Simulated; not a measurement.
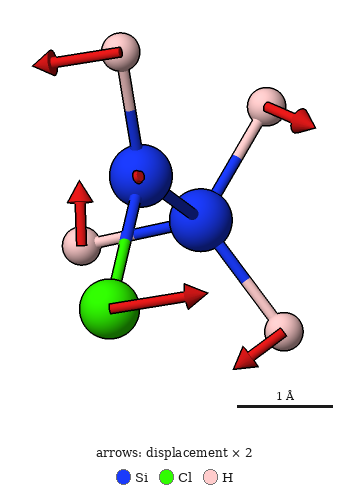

This is a relaxation of Si2H4Cl (charge +1). The starting structure is drawn; red arrows show the displacements, 2 times their true length. The two geometries are superimposed by the best rigid fit.

A ball-and-stick model, seen from a free direction.

All numbers below come from RKS PBE0-D4/def2-TZVP. (force threshold 0.005 eV/Å; at most 200 steps)

What happened in the run?

The Cl atom moves most after the best rigid fit: 0.54 Å. Largest moves by element: Cl 0.54 Å, H 0.51 Å, Si 0.06 Å. Among the contacts that change: Si–Si 2.387 → 2.366 Å, H–Si 1.463 → 1.481 Å, Cl–Si 1.960 → 1.971 Å. Among the angles between lasting bonds that change: Si–Si–H 106.2° → 101.9°, Si–Si–H 105.4° → 101.7°, H–Si–H 113.0° → 115.9°. Among other motions, groups turn about Si–Si by about 35°. The energy falls by 3.87 kJ/mol in 25 accepted moves (29 points after the start). Largest force component: 0.35 eV/Å at the start, 0.003 eV/Å at the end. The line search rejected the trial steps at points 8, 9, 26, 28 of the run, counted from 0. The forces were under the threshold at step 10 (counted from 0), but the run went on from there. The run took 56 s on 2 threads of Arm Neoverse V2, with other jobs on the host.
